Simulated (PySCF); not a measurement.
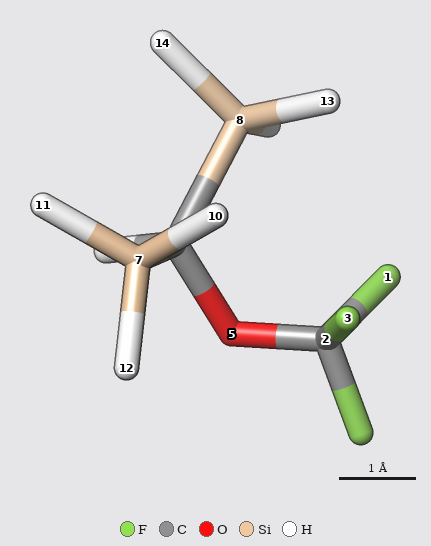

**Figure 1.** The input geometry (stick view, seen at a tilt; atoms are numbered from 1 in the order of the input). Bond lengths as drawn: C–F 1.33 to 1.36 Å, C–H 1.09 Å, C–O 1.30 to 1.47 Å, C–Si 1.92 Å and H–Si 1.46 Å.

**C$_{2}$H$_{7}$F$_{3}$OSi$_{2}$: NMR shielding calculation**

- system: C$_{2}$H$_{7}$F$_{3}$OSi$_{2}$, SMILES FC(F)(F)OC([SiH3])[SiH3]
- method: GIAO PBE0/pcSseg-1 NMR shielding, non-relativistic, gas phase (PySCF 2.14.0)

The geometry comes from this level: GFN2-xTB, NEB image 8 of 0 to 8. It belongs to a series of runs on one base structure; here: NEB image 8 of 0 to 8. Figures and captions count atoms from 1; the log counts them from 0 in places.

### The program's output
```
coarse grid: 14104 points
cycle   1  E = -1033.1500211083  dE =  1.022e+00  |g| = 9.889e-01  |ddm| = 3.361e+00
cycle   2  E = -1033.0113985481  dE =  1.386e-01  |g| = 1.411e+00  |ddm| = 1.077e+00
cycle   3  E = -1033.3109884057  dE = -2.996e-01  |g| = 3.660e-02  |ddm| = 6.354e-01
cycle   4  E = -1033.3111644756  dE = -1.761e-04  |g| = 1.946e-02  |ddm| = 3.744e-02
cycle   5  E = -1033.3112124812  dE = -4.801e-05  |g| = 9.064e-03  |ddm| = 1.524e-02
cycle   6  E = -1033.3112253501  dE = -1.287e-05  |g| = 9.500e-04  |ddm| = 5.422e-03
cycle   7  E = -1033.3112254705  dE = -1.204e-07  |g| = 4.073e-04  |ddm| = 8.500e-04
final grid: 129896 points
cycle   8  E = -1033.3870059287  dE = -3.637e-05  |g| = 9.335e-03  |ddm| = 1.883e-02
cycle   9  E = -1033.3869903237  dE =  1.561e-05  |g| = 1.329e-02  |ddm| = 1.212e-02
cycle  10  E = -1033.3870210527  dE = -3.073e-05  |g| = 6.640e-04  |ddm| = 7.120e-03
cycle  11  E = -1033.3870211021  dE = -4.940e-08  |g| = 3.947e-04  |ddm| = 6.129e-04
cycle  12  E = -1033.3870211260  dE = -2.389e-08  |g| = 4.132e-05  |ddm| = 2.353e-04
cycle  13  E = -1033.3870211262  dE = -2.628e-10  |g| = 1.020e-05  |ddm| = 4.061e-05
```

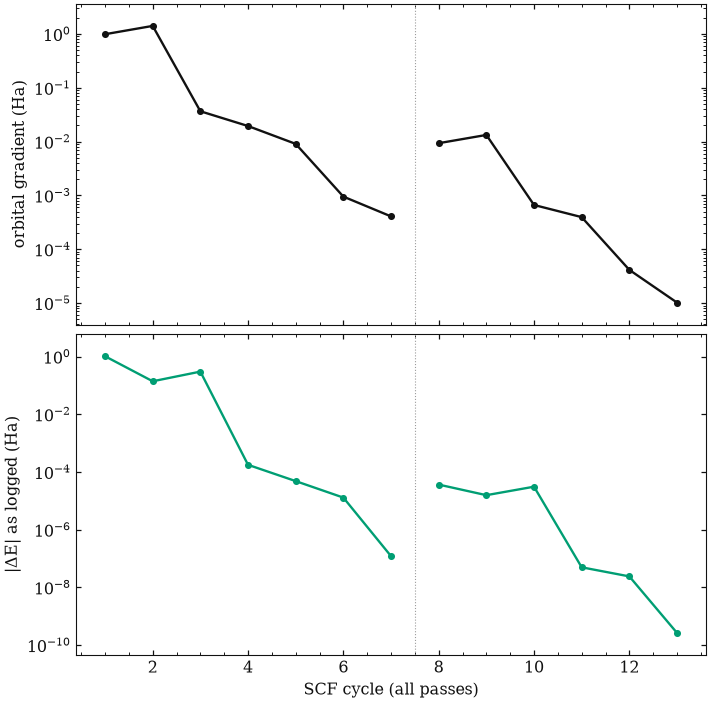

**Figure 2.** Convergence of the self-consistent field: orbital gradient and size of the energy change against the SCF cycle. The dotted line marks the change from a coarse to the final integration grid. The first 7 cycles use a coarse grid, the final grid takes over at cycle 8, and the field converges after 13 cycles in all.

```
converged SCF energy = -1033.3870211262

GIAO shielding tensors (ppm)
atom      isotropic    diamagn.    paramagn.     s11        s22        s33       span
  0 F      232.591     474.958    -242.367    149.153    199.749    348.872    199.719
  1 C       54.910     239.542    -184.632     41.477     47.591     75.663     34.186
  2 F      240.251     476.976    -236.725    154.463    217.780    348.511    194.048
  3 F      239.530     468.534    -229.004    162.501    200.738    355.352    192.850
  4 O      236.549     398.512    -161.962    196.619    229.618    283.411     86.792
  5 C      125.002     255.019    -130.017     73.967    100.969    200.071    126.104
  6 Si     410.574     880.171    -469.597    372.885    400.851    457.986     85.100
  7 Si     419.542     880.435    -460.893    386.973    417.467    454.185     67.213
  8 H       27.276      31.618      -4.342     24.307     25.586     31.937      7.630
  9 H       27.511      29.563      -2.052     24.191     26.826     31.516      7.326
 10 H       27.712      29.202      -1.490     24.277     25.336     33.522      9.245
 11 H       27.364      29.072      -1.708     24.080     25.718     32.295      8.215
 12 H       27.443      29.807      -2.363     24.228     26.924     31.177      6.949
 13 H       27.930      29.377      -1.447     24.407     25.787     33.596      9.189
 14 H       27.306      29.095      -1.789     23.881     25.383     32.653      8.772
```

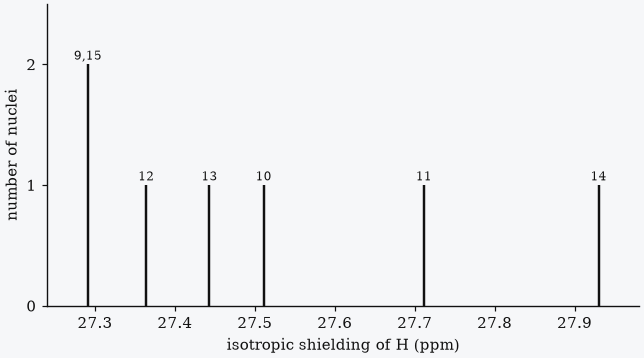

**Figure 3.** Isotropic shieldings of the hydrogen nuclei in this fixed geometry, labelled by atom number; shielding grows to the right, so chemical shift grows to the left. The least shielded is H9 (27.3 ppm), the most shielded H14 (27.9 ppm).

This output came from the following input.

### The input
```
{"job": {"kind": "nmr", "xc": "PBE0", "basis": "pcSseg-1", "pop": false}, "charge": 0, "multiplicity": 1}
F      1.886000     0.854800    -1.276600
C      1.855100     0.132800    -0.127800
F      1.529000     1.038400     0.820800
F      3.118500    -0.218200     0.108900
O      1.101400    -0.919900    -0.172500
C     -0.357200    -0.710900    -0.134500
Si    -0.908900    -0.387600     1.680400
Si    -0.959100     0.521900    -1.475100
H     -0.709000    -1.705900    -0.416600
H     -0.919900     1.043600     1.968100
H     -2.264100    -0.928900     1.779700
H      0.021600    -1.101200     2.550300
H     -0.625000     1.887100    -1.080300
H     -2.410200     0.340400    -1.488900
H     -0.362700     0.161900    -2.757800
```

The first line tells a small driver script what to run in PySCF; the rest is the geometry in Å.

Run as:
```bash
OMP_NUM_THREADS=1 python <driver script> task.json out
```

### Results in brief

- outcome: converged
- total energy: −1033.387021 hartree
- HOMO: −8.52 eV
- LUMO: 0.07 eV
- dipole moment: 2.58 D
- isotropic shielding, F: 232.6 to 240.3 ppm
- isotropic shielding, C: 54.9 to 125.0 ppm
- isotropic shielding, O: 236.5 ppm
- isotropic shielding, Si: 410.6 to 419.5 ppm
- isotropic shielding, H: 27.3 to 27.9 ppm
- hardware: 1 CPU thread, shared host
- wall time: 35 s
- peak memory: 0.81 GiB

Hardware used: one thread of AMD EPYC. The machine was shared with other jobs.
